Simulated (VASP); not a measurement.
# NaB3 under several levels and settings, part 2 of 6

Aim: see what NaB3 gives as the level of theory, the job and the settings change. The cell is generated by rule, not measured, and may not be a known phase.

VASP 6.6.1, plane waves and PAW; the level of theory is named at each step.

Still holding for the runs below: The k-mesh is coarse for a metal.

So far, pressure (GPa): step 2 (rough relaxation of the start cell) 0.0894.

### Step 3. Second relaxation

Level of this step: PBE; plane waves and PAW (Na_pv, B); invented cell (VASP).

The basis stayed that of the start cell while the cell moved. A rerun from the cell reached resets it; the error of the finite cutoff stays.

Contents of INCAR:

```
SYSTEM = NaB3
PREC = Normal
ENCUT = 420
EDIFF = 1E-05
NELM = 60
ISMEAR = -1
SIGMA = 0.05
LREAL = .FALSE.
ALGO = Fast
GGA = PE
NBANDS = 14
LORBIT = 11
LWAVE = .FALSE.
LCHARG = .FALSE.
KPAR = 2
IBRION = 2
NSW = 40
ISIF = 3
EDIFFG = -0.04
```

Contents of POSCAR:

```
NaB3
1.0
    3.4226944400      0.0000000000      0.0000000000
   -1.7113472200      2.9641403400      0.0000000000
    0.0000000000      0.0000000000      4.9504659700
Na B
1 3
Direct
    0.0000000000      0.0000000000      0.5000000000
    0.8331059390      0.1668940610      0.0000000000
    0.8331059390      0.6662118780      0.0000000000
    0.3337881220      0.1668940610      0.0000000000
```

Contents of KPOINTS:

```
Automatic mesh
0
Gamma
6 6 4
0 0 0
```

PAW data sets: Na_pv and B (PBE family, release 64).

The cell reached was symmetrised within 0.01 Å before this step, which raises the operations from 6 to 12, which the run then keeps.

Run with:

```sh
$ mpirun -np 2 vasp_std
```

Numbers of over 12 decimals in the logs are rounded to 6 here.

Log:

```text
[... set-up lines as in an earlier step ...]
 entering main loop
       N       E                     dE             d eps       ncg     rms          rms(c)
DAV:   1     0.629357536412E+02    0.62936E+02   -0.69407E+03   588   0.987E+02
DAV:   2    -0.184064668717E+02   -0.81342E+02   -0.73707E+02   660   0.246E+02
DAV:   3    -0.225702068611E+02   -0.41637E+01   -0.40598E+01   762   0.552E+01
DAV:   4    -0.226317962743E+02   -0.61589E-01   -0.61530E-01   642   0.693E+00
DAV:   5    -0.226329300108E+02   -0.11337E-02   -0.11337E-02   780   0.883E-01    0.604E+00
RMM:   6    -0.201607960196E+02    0.24721E+01   -0.14883E+00   591   0.584E+00    0.334E+00
RMM:   7    -0.195656002946E+02    0.59520E+00   -0.31625E+00   611   0.710E+00    0.174E+00
RMM:   8    -0.194220383358E+02    0.14356E+00   -0.41362E-01   594   0.378E+00    0.796E-01
RMM:   9    -0.194407669932E+02   -0.18729E-01   -0.50187E-02   605   0.185E+00    0.756E-01
RMM:  10    -0.194007459098E+02    0.40021E-01   -0.31664E-02   592   0.980E-01    0.760E-02
RMM:  11    -0.194010076632E+02   -0.26175E-03   -0.23319E-03   650   0.355E-01    0.697E-02
RMM:  12    -0.194014511626E+02   -0.44350E-03   -0.44540E-04   641   0.195E-01    0.787E-02
RMM:  13    -0.194012782317E+02    0.17293E-03   -0.34152E-04   610   0.119E-01    0.735E-02
RMM:  14    -0.194010302032E+02    0.24803E-03   -0.32110E-04   544   0.925E-02    0.307E-02
RMM:  15    -0.194010290124E+02    0.11907E-05   -0.30746E-05   539   0.430E-02
   1 F= -.19401029E+02 E0= -.19386485E+02  d E =-.194010E+02
 curvature:   0.00 expect dE= 0.000E+00 dE for cont linesearch  0.000E+00
 trial: gam= 0.00000 g(F)=  0.175E-04 g(S)=  0.677E-03 ort = 0.000E+00 (trialstep = 0.100E+01)
 search vector abs. value=  0.695E-03
 bond charge predicted
       N       E                     dE             d eps       ncg     rms          rms(c)
DAV:   1    -0.194021388337E+02   -0.11086E-02   -0.31888E-02   666   0.260E+00    0.221E-01
RMM:   2    -0.194011866298E+02    0.95220E-03   -0.10988E-03   594   0.359E-01    0.107E-01
RMM:   3    -0.194009905769E+02    0.19605E-03   -0.27214E-04   600   0.180E-01    0.383E-02
RMM:   4    -0.194009547690E+02    0.35808E-04   -0.46751E-05   481   0.667E-02    0.353E-03
RMM:   5    -0.194009537466E+02    0.10224E-05   -0.15479E-05   411   0.440E-02
   2 F= -.19400954E+02 E0= -.19386230E+02  d E =0.752658E-04
 trial-energy change:    0.000075  1 .order   -0.000213   -0.000695    0.000269
 step:   0.7207(harm=  0.7207)  dis= 0.00033  next Energy=   -19.401279 (dE=-0.250E-03)
 reached required accuracy - stopping structural energy minimisation
```

Wall time 8.4 s (2 MPI ranks of AMD EPYC 7R43, shared host); peak memory 0.19 GiB; 15 s of CPU time.

From OUTCAR (step 3):

```text
  LATTYP: Found a hexagonal cell.
 ALAT       =     3.4226944400
 C/A-ratio  =     1.4463651538

 Subroutine GETGRP returns: Found 12 space group operations
 (whereof 12 operations were pure point group operations)

The static configuration has the point symmetry D_3h.

 Found     21 irreducible k-points:

   k-points           NKPTS =     21   k-points in BZ     NKDIM =     21   number of bands    NBANDS=     14

   dimension x,y,z NGX =    18 NGY =   18 NGZ =   28
   dimension x,y,z NGXF=    36 NGYF=   36 NGZF=   56

   ENCUT  =  420.0 eV  30.87 Ry    5.56 a.u.   5.72  5.72  8.27*2*pi/ulx,y,z

   NELECT =      16.0000    total number of electrons

 E-fermi :   3.2330

 k-point     1 :       0.0000    0.0000    0.0000
  band No.  band energies     occupation
    ...
      5      -3.2440      2.00000
      6      -1.7165      2.00000
      7       2.2730      2.00000
      8       2.2730      2.00000
      9       2.8164      1.99952
     10       7.4529      0.00000
     11       7.4529      0.00000
     12      10.2712      0.00000
     13      10.2712      0.00000
     14      12.6845      0.00000

 k-point     2 :       0.1667   -0.0000    0.0000
  band No.  band energies     occupation
    ...
      4      -9.1724      2.00000
      5      -3.6576      2.00000
      6      -1.3090      2.00000
      7       1.0713      2.00000
      8       2.0627      2.00000
      9       3.3017      0.40392
     10       8.1180      0.00000
     11       8.2663      0.00000
     12       8.5709      0.00000
     13       9.8625      0.00000
    ...

  Total       -0.0842607     -0.0842607     -0.0124986      0.0000000     -0.0000000      0.0000000
  in kB       -2.6752034     -2.6752034     -0.3968188      0.0000000     -0.0000000      0.0000000
  external PRESSURE =      -1.9157418 kB  Pullay stress =       0.0000000 kB

  energy-cutoff  :      420.00
  volume of cell :       50.46
      direct lattice vectors                 reciprocal lattice vectors
     3.427034393 -0.000000000  0.000000000     0.291797480  0.168469353 -0.000000000
    -1.713517197  2.967898850  0.000000000     0.000000000  0.336938707 -0.000000000
     0.000000000  0.000000000  4.961481980    -0.000000000 -0.000000000  0.201552682

 POSITION                                       TOTAL-FORCE (eV/Angst)
 -----------------------------------------------------------------------------------
      1.71352      2.96790      2.48074        -0.000000      0.000000      0.000000
      2.56865      0.49559      4.96148         0.015095     -0.008715     -0.000000
      1.71352      1.97672      0.00000        -0.000000      0.017430      0.000000
      0.85839      0.49559      4.96148        -0.015095     -0.008715     -0.000000
 -----------------------------------------------------------------------------------
    total drift:                                0.000000     -0.000000     -0.000000

  FREE ENERGIE OF THE ION-ELECTRON SYSTEM (eV)
  ---------------------------------------------------
  free  energy   TOTEN  =       -19.4009537466 eV

  energy  without entropy=      -19.3715055758  energy(sigma->0) =      -19.38622966

 total charge
# of ion       s       p       d       tot
------------------------------------------
    1        0.075   5.991   0.000   6.066
    2        0.697   1.254   0.000   1.951
    3        0.697   1.254   0.000   1.951
    4        0.697   1.254   0.000   1.951
--------------------------------------------------
tot          2.166   9.753   0.000  11.920

[... 1 part as in an earlier step ...]

[... 7 further parts left out ...]
```

The run keeps the 12 symmetry operations of its start, so it cannot find a distortion of lower symmetry.

Relaxation path:

```
step  energy less that of the first step (eV)  largest force (eV/Å)  pressure (GPa)  volume (Å³)
   1                                   0.0000                0.0110            0.42        50.22
   2                                   0.0001                0.0174           -0.19        50.46
```

```
conventional cell, symmetrised  before  after  change
                         a (Å)   3.423  3.427  +0.1 %
                         b (Å)   3.423  3.427  +0.1 %
                         c (Å)   4.950  4.961  +0.2 %
              volume (Å³/atom)   12.56  12.62  +0.5 %
```

Final coordinates:

```xyz
4
Lattice="3.4270 0.0000 0.0000 -1.7135 2.9679 0.0000 0.0000 0.0000 4.9615" Properties=species:S:1:pos:R:3 pbc="T T T"
Na    0.0000    0.0000    2.4807
B     2.5686    0.4956    0.0000
B     1.7135    1.9767    0.0000
B     0.8584    0.4956    0.0000
```

Numbers from this step:

* irreducible k-points: 21
* symmetry operations: 12
* free energy (TOTEN): -19.40 eV
* energy at zero smearing: -19.39 eV
* Fermi energy: 3.233 eV
* pressure: -0.1916 GPa
* SCF cycles over all ionic steps: 20

It ends with a largest force of 0.017 eV/Å and a pressure of -0.19 GPa.

### Step 4. Reference run

A single point writes out density, ELF and potential.

Contents of INCAR:

```
SYSTEM = NaB3
PREC = Accurate
ENCUT = 420
EDIFF = 1E-06
NELM = 100
ISMEAR = -1
SIGMA = 0.05
LREAL = .FALSE.
ALGO = Normal
GGA = PE
NBANDS = 14
LORBIT = 11
LWAVE = .FALSE.
LCHARG = .TRUE.
ISIF = 2
LELF = .TRUE.
LVHAR = .TRUE.
```

Contents of POSCAR:

```
NaB3
1.0
    3.4270343935      0.0000000000      0.0000000000
   -1.7135171967      2.9678988500      0.0000000000
    0.0000000000      0.0000000000      4.9614819805
Na B
1 3
Direct
    0.0000000000      0.0000000000      0.5000000000
    0.8330165201      0.1669834799      0.0000000000
    0.8330165201      0.6660330403      0.0000000000
    0.3339669597      0.1669834799      0.0000000000
```

Contents of KPOINTS:

```
Automatic mesh
0
Gamma
7 7 4
0 0 0
```

Run with:

```sh
$ mpirun -np 2 vasp_std
```

Log:

```text
[banner, memory and clock lines left out]
running    2 mpi-ranks, on    1 nodes
 distrk:  each k-point on    2 cores,    1 groups
 distr:  one band on    1 cores,    2 groups

 POSCAR found type information on POSCAR NaB
 POSCAR found :  2 types and       4 ions
 LDA part: xc-table for (Slater+PW92), standard interpolation
 POSCAR, INCAR and KPOINTS ok, starting setup
 FFT: planning ... GRIDC
 FFT: planning ... GRID_SOFT
 FFT: planning ... GRID
 WAVECAR not read
 entering main loop
       N       E                     dE             d eps       ncg     rms          rms(c)
DAV:   1     0.638109522740E+02    0.63811E+02   -0.69380E+03   678   0.978E+02
DAV:   2    -0.181450739623E+02   -0.81956E+02   -0.75371E+02   752   0.247E+02
DAV:   3    -0.224759866893E+02   -0.43309E+01   -0.42431E+01   908   0.549E+01
DAV:   4    -0.225411647751E+02   -0.65178E-01   -0.65146E-01   732   0.669E+00
DAV:   5    -0.225422445664E+02   -0.10798E-02   -0.10797E-02   864   0.845E-01    0.580E+00
DAV:   6    -0.202625322170E+02    0.22797E+01   -0.15013E+00   852   0.802E+00    0.322E+00
DAV:   7    -0.194836786355E+02    0.77885E+00   -0.22932E+00   860   0.862E+00    0.110E+00
DAV:   8    -0.194872703335E+02   -0.35917E-02   -0.35799E-01   818   0.417E+00    0.796E-01
DAV:   9    -0.194570919147E+02    0.30178E-01   -0.24731E-02   798   0.124E+00    0.269E-01
DAV:  10    -0.194503571593E+02    0.67348E-02   -0.10413E-02   856   0.748E-01    0.669E-02
DAV:  11    -0.194505848259E+02   -0.22767E-03   -0.95811E-04   702   0.242E-01    0.408E-02
DAV:  12    -0.194504816439E+02    0.10318E-03   -0.10742E-04   888   0.739E-02    0.110E-02
DAV:  13    -0.194504807385E+02    0.90535E-06   -0.39250E-05   786   0.368E-02    0.231E-03
DAV:  14    -0.194504820160E+02   -0.12775E-05   -0.21687E-06   684   0.970E-03    0.758E-04
DAV:  15    -0.194504819741E+02    0.41946E-07   -0.12255E-07   486   0.231E-03
   1 F= -.19450482E+02 E0= -.19440042E+02  d E =-.208801E-01
```

Wall time 14 s (2 MPI ranks); peak memory 0.2 GiB; 26 s of CPU time.

From OUTCAR (step 4):

```text
  LATTYP: Found a hexagonal cell.
 ALAT       =     3.4270343935
 C/A-ratio  =     1.4477479391

The static configuration has the point symmetry D_3h.

 Found     24 irreducible k-points:

   dimension x,y,z NGX =    24 NGY =   24 NGZ =   36
   dimension x,y,z NGXF=    48 NGYF=   48 NGZF=   72

   ENCUT  =  420.0 eV  30.87 Ry    5.56 a.u.   5.73  5.73  8.29*2*pi/ulx,y,z

   NELECT =      16.0000    total number of electrons

 E-fermi :   3.0562

 k-point     1 :       0.0000    0.0000    0.0000
  band No.  band energies     occupation
    ...
      5      -3.1596      2.00000
      6      -1.6812      2.00000
      7       2.3646      2.00000
      8       2.3646      2.00000
      9       2.7964      1.98898
     10       7.5192      0.00000
     11       7.5192      0.00000
     12      10.3194      0.00000
     13      10.3194      0.00000
     14      12.7555      0.00000

 k-point     2 :       0.1429    0.0000    0.0000
  band No.  band energies     occupation
    ...
      4      -9.1852      2.00000
      5      -3.4637      2.00000
      6      -1.3812      2.00000
      7       1.4063      2.00000
      8       2.2006      2.00000
      9       3.1604      0.22140
     10       8.0202      0.00000
     11       8.3975      0.00000
     12       8.7417      0.00000
     13      10.0033      0.00000
    ...

  Total        0.1685247      0.1685247     -0.2790361      0.0000000     -0.0000000      0.0000000
  in kB        5.3505106      5.3505106     -8.8591488      0.0000000     -0.0000000      0.0000000
  external PRESSURE =       0.6139575 kB  Pullay stress =       0.0000000 kB

  energy-cutoff  :      420.00
  volume of cell :       50.46
      direct lattice vectors                 reciprocal lattice vectors
     3.427034394  0.000000000  0.000000000     0.291797480  0.168469353  0.000000000
    -1.713517197  2.967898850  0.000000000     0.000000000  0.336938707  0.000000000
     0.000000000  0.000000000  4.961481981     0.000000000  0.000000000  0.201552682

 POSITION                                       TOTAL-FORCE (eV/Angst)
 -----------------------------------------------------------------------------------
      0.00000      0.00000      2.48074         0.000000     -0.000000     -0.000000
      2.56865      0.49559      0.00000         0.007790     -0.004497      0.000000
      1.71352      1.97672      0.00000         0.000000      0.008995      0.000000
      0.85839      0.49559      0.00000        -0.007790     -0.004497      0.000000
 -----------------------------------------------------------------------------------
    total drift:                               -0.000000      0.000000      0.000000

  FREE ENERGIE OF THE ION-ELECTRON SYSTEM (eV)
  ---------------------------------------------------
  free  energy   TOTEN  =       -19.4504819741 eV

  energy  without entropy=      -19.4296019034  energy(sigma->0) =      -19.44004194

 total charge
# of ion       s       p       d       tot
------------------------------------------
    1        0.074   5.991   0.000   6.065
    2        0.699   1.256   0.000   1.955
    3        0.699   1.256   0.000   1.955
    4        0.699   1.256   0.000   1.955
--------------------------------------------------
tot          2.172   9.758   0.000  11.930

[... 2 parts as in an earlier step ...]

[... 7 further parts left out ...]
```

This step gave:

| Item | Value |
| --- | --- |
| SCF cycles | 15 |
| irreducible k-points | 24 |
| free energy (TOTEN) | -19.45 eV |
| energy at zero smearing | -19.44 eV |
| Fermi energy | 3.056 eV |
| pressure | 0.06140 GPa |

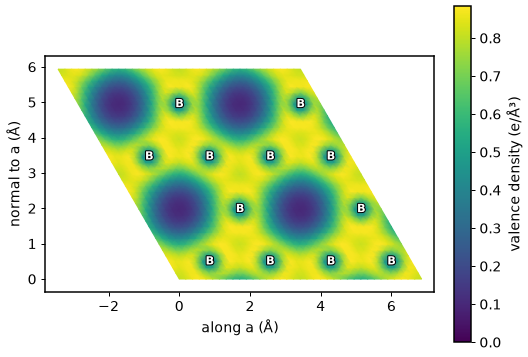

Valence density in the ab plane at fractional z = 0.000, with atoms of B within 0.2 Å of it. It is the smooth field of the valence electrons, not physical close to the nuclei.

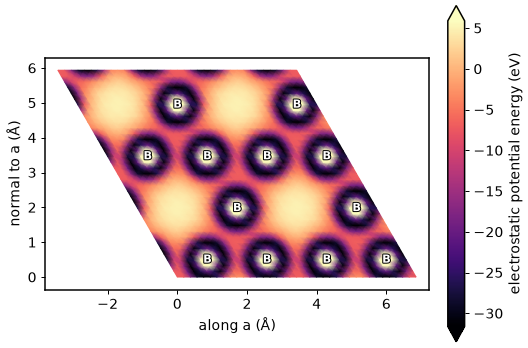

Electrostatic potential energy in the ab plane at fractional z = 0.000, with atoms of B within 0.2 Å of it. With pseudopotentials it is smooth inside the atoms' cores, unlike the true potential.

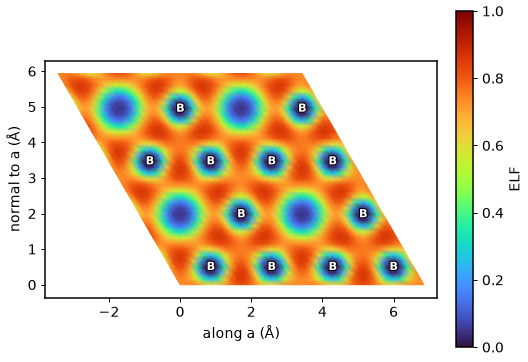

ELF in the ab plane at fractional z = 0.000, with atoms of B within 0.2 Å of it. It is the smooth field of the valence electrons, not physical close to the nuclei.

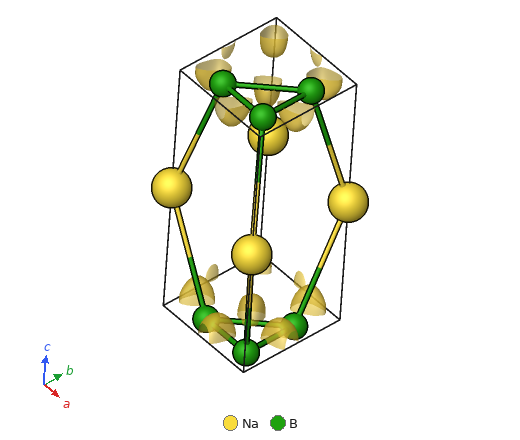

Surface of ELF = 0.79. Bonds to atoms that aren't drawn are left out.

In this run the pressure is 0.06 GPa, with stress components up to 0.89 GPa and forces up to 0.009 eV/Å, so either the cell is not fully relaxed at these settings or the loop stopped before the stress settled.

### Step 5. A semilocal run for the hybrid's start

This step: PBE, spin-polarised from a ferromagnetic start; plane waves and PAW (Na_pv, B); invented cell (VASP 6.6.1).

A hybrid converges badly from random orbitals, so a cheap semilocal run writes a WAVECAR on the same mesh first.

Contents of INCAR:

```
SYSTEM = NaB3
PREC = Accurate
ENCUT = 420
EDIFF = 1E-05
NELM = 100
ISMEAR = 0
SIGMA = 0.05
LREAL = .FALSE.
ALGO = Normal
GGA = PE
NBANDS = 16
ISPIN = 2
MAGMOM = 0.5 0 0 0
LORBIT = 11
LWAVE = .TRUE.
LCHARG = .FALSE.
KPAR = 2
```

POSCAR is that of step 4.

Contents of KPOINTS:

```
Automatic mesh
0
Gamma
5 5 3
0 0 0
```

Run with:

```sh
$ mpirun -np 2 vasp_std
```

Log:

```text
[... set-up lines as in an earlier step ...]
 entering main loop
       N       E                     dE             d eps       ncg     rms          rms(c)
DAV:   1     0.624551917438E+02    0.62455E+02   -0.66184E+03   648   0.820E+02
DAV:   2    -0.184843313148E+02   -0.80940E+02   -0.73652E+02   736   0.235E+02
DAV:   3    -0.223602799019E+02   -0.38759E+01   -0.38075E+01   832   0.488E+01
DAV:   4    -0.224023587396E+02   -0.42079E-01   -0.42066E-01   760   0.541E+00
DAV:   5    -0.224030840343E+02   -0.72529E-03   -0.72527E-03   880   0.695E-01    0.723E+00
DAV:   6    -0.200541237830E+02    0.23490E+01   -0.12781E+00   776   0.867E+00    0.311E+00
DAV:   7    -0.195068134778E+02    0.54731E+00   -0.69887E-01   776   0.617E+00    0.186E+00
DAV:   8    -0.194966497100E+02    0.10164E-01   -0.10970E-01   824   0.266E+00    0.592E-01
DAV:   9    -0.194959674224E+02    0.68229E-03   -0.12087E-02   704   0.803E-01    0.241E-01
DAV:  10    -0.194967745946E+02   -0.80717E-03   -0.29684E-03   760   0.439E-01    0.919E-02
DAV:  11    -0.194972140274E+02   -0.43943E-03   -0.45259E-04   696   0.192E-01    0.448E-02
DAV:  12    -0.194972864811E+02   -0.72454E-04   -0.11424E-04   712   0.937E-02    0.181E-02
DAV:  13    -0.194973104262E+02   -0.23945E-04   -0.31245E-05   696   0.495E-02    0.444E-03
DAV:  14    -0.194973135806E+02   -0.31543E-05   -0.34364E-06   592   0.189E-02
   1 F= -.19497314E+02 E0= -.19496549E+02  d E =-.152915E-02  mag=     0.0001
 writing wavefunctions
```

Elapsed: 13 s, on 2 MPI ranks; peak memory 0.26 GiB.

Parts of OUTCAR (step 5):

```text
   k-points           NKPTS =     10   k-points in BZ     NKDIM =     10   number of bands    NBANDS=     16

   NELECT =      16.0000    total number of electrons

 E-fermi :   3.1487

 spin component 1
 k-point     1 :       0.0000    0.0000    0.0000
  band No.  band energies     occupation
    ...
      5      -3.1963      1.00000
      6      -1.6881      1.00000
      7       2.3193      1.00000
      8       2.3193      1.00000
      9       2.8203      1.00000
     10       7.4930      0.00000
     11       7.4930      0.00000
     12      10.3063      0.00000
     13      10.3063      0.00000
     14      12.7201      0.00000
    ...

 k-point     2 :       0.2000    0.0000    0.0000
  band No.  band energies     occupation
    ...
      4      -8.9899      1.00000
      5      -3.7949      1.00000
      6      -1.1027      1.00000
      7       0.7735      1.00000
      8       2.0352      1.00000
      9       3.5070      0.00000
     10       7.6696      0.00000
     11       8.4266      0.00000
     12       8.9461      0.00000
     13       9.7566      0.00000
    ...

  Total       -0.2689563     -0.2689563      0.0433622     -0.0000000     -0.0000000      0.0000000
  in kB       -8.5391232     -8.5391232      1.3767100     -0.0000000     -0.0000000      0.0000000
  external PRESSURE =      -5.2338455 kB  Pullay stress =       0.0000000 kB

 POSITION                                       TOTAL-FORCE (eV/Angst)
 -----------------------------------------------------------------------------------
      0.00000      0.00000      2.48074         0.000000     -0.000000      0.000000
      2.56865      0.49559      0.00000         0.014067     -0.008121     -0.000000
      1.71352      1.97672      0.00000         0.000000      0.016243      0.000000
      0.85839      0.49559      0.00000        -0.014067     -0.008121     -0.000000
 -----------------------------------------------------------------------------------
    total drift:                               -0.000000      0.000000      0.000000

  FREE ENERGIE OF THE ION-ELECTRON SYSTEM (eV)
  ---------------------------------------------------
  free  energy   TOTEN  =       -19.4973135806 eV

  energy  without entropy=      -19.4957844343  energy(sigma->0) =      -19.49654901

 magnetization (x)
# of ion       s       p       d       tot
------------------------------------------
    1        0.000   0.000   0.000   0.000
    2       -0.000   0.000   0.000  -0.000
    3       -0.000   0.000   0.000  -0.000
    4       -0.000   0.000   0.000  -0.000
--------------------------------------------------
tot         -0.000   0.000   0.000   0.000

[... 6 parts as in an earlier step ...]

[... 15 further parts left out ...]
```

This step gave:

| Item | Value |
| --- | --- |
| SCF cycles | 14 |
| bands | 16 |
| irreducible k-points | 10 |
| free energy (TOTEN) | -19.50 eV |
| energy at zero smearing | -19.50 eV |
| Fermi energy | 3.149 eV |
| pressure | -0.5234 GPa |

The spin moment in the PAW sphere vanishes on all atoms.

(Part 2 of 6 ends here.)

[Lines on the potential files, build, host, timing and source positions are cut from VASP's logs without a mark.]

[Logs are printed without paths, hosts, clocks, repeated set-up lines and the standing remarks that a program may print on its own settings, such as how far it seeks lower states.]

[Hosts, paths, dates, database ids (printed as entryN), source tags and the programs' standing remarks are cut or masked in the printed files.]

[A measured line is paired with the nearest computed mode of its activity, which favours agreement.]

[In band tables of VASP the shares of atoms and orbitals are scaled to a sum of 1 inside the atoms' spheres.]
